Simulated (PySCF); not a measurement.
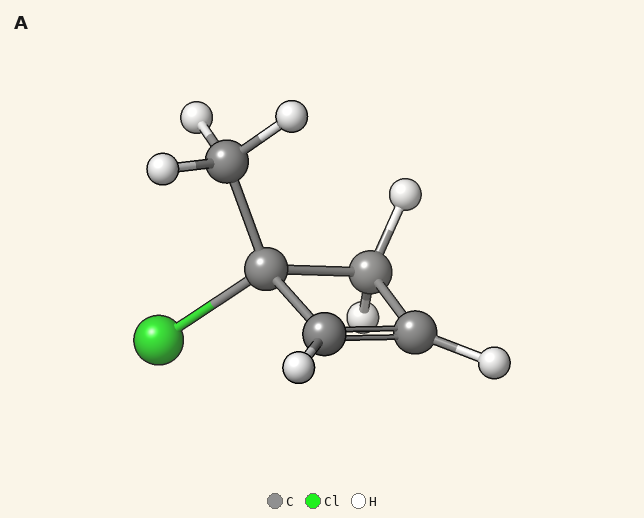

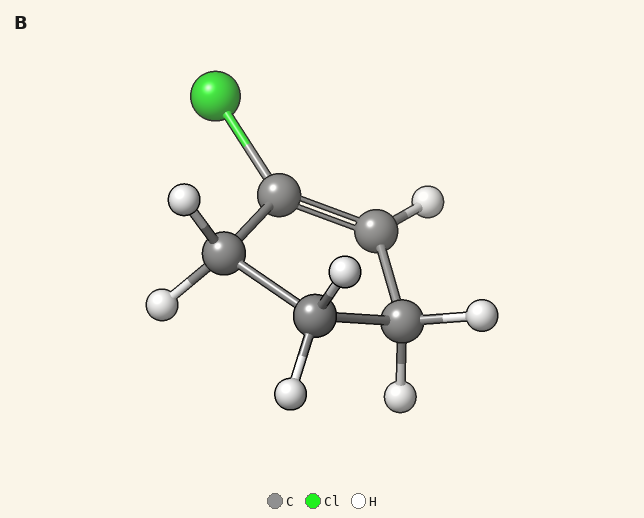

2 stationary structures of one formula. Geometries: PBE0-D3(BJ)/def2-SVP. Electronic energies: PBE0-D3(BJ)/def2-SVP (PySCF 2.14.0), without zero-point energy. No frequency run is at hand to confirm each as a minimum.

**Which structure is the most stable?**

B is lowest; A lies 1.010 eV above it. A is `C[C@]1(Cl)C=CC1`, B is `ClC1=CCCC1`.

Timing: of two timed runs behind this (PBE0-D3(BJ)/def2-SVP geometry optimisation; inputs of 13 atoms), the shorter took 22 s of wall time and the longer 48 s, on one thread (processor not recorded).
